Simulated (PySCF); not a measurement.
Single-point calculation, with input and output: TiH3O3

TiH3O3, multiplicity 2, computed with UHF/x2c-svpall, mp2 (PySCF 2.14.0).

Some settings of this run were made unusual or wrong on purpose.

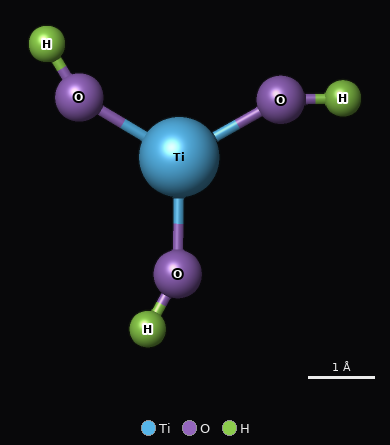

Figure 1. The input geometry (ball-and-stick view, seen on its broad side). Sticks mark near contacts. Bond lengths as drawn: H–O 0.96 Å and O–Ti 1.79 Å.

Input file
```python
from pyscf import gto, scf, mp

mol = gto.M(
    atom='Ti 0 0 0; O 1.7834 -0.1288 0; O -0.7802 1.6088 0; O -1.0032 -1.4801 0; H 2.5942 -0.6382 0; H -0.7444 2.5658 0; H -1.8498 -1.9276 0',
    basis='x2c-svpall',
    charge=0,
    spin=1,
    verbose=3,
)
mf = scf.UHF(mol)
mf.kernel()
mp.MP2(mf, frozen=8).kernel()
mf.dip_moment()
print('orbital energies (hartree):', [e[max(0, n-3):n+3].round(4) for e, n in zip(mf.mo_energy, mol.nelec)])
```

Machine: 1 CPU thread, shared host.

Launched with:
```bash
OMP_NUM_THREADS=1 python input.py
```

The program's output
```
WARN: HOMO -0.102216890870142 >= LUMO -0.102216890870142

converged SCF energy = -1073.64053723525  <S^2> = 0.7547427  2S+1 = 2.0047371
E(UMP2) = -1074.46222114514  E_corr = -0.821683909887988
E(SCS-UMP2) = -1074.42475786425  E_corr = -0.784220629000467
Dipole moment(X, Y, Z, Debye): -0.00010,  0.00060, -0.00000
orbital energies (hartree): [array([-0.4797, -0.4778, -0.4053,  0.0597,  0.1819,  0.1819]), array([-0.4955, -0.4848, -0.4758,  0.0502,  0.1506,  0.1986])]
```

What the run reported

```json
{"quantity": "outcome", "value": "converged"}
{"quantity": "SCF energy", "value": "−1073.640537 hartree"}
{"quantity": "⟨S²⟩", "value": "0.755"}
{"quantity": "dipole moment", "value": "0.00 D"}
{"quantity": "wall time", "value": "6.7 s"}
```

Some settings of this run were drawn to be unusual or wrong. It converged; results that depend on the unusual settings are not reference values.

Hardware used: one thread of Arm Neoverse N1. The machine was shared with other jobs.
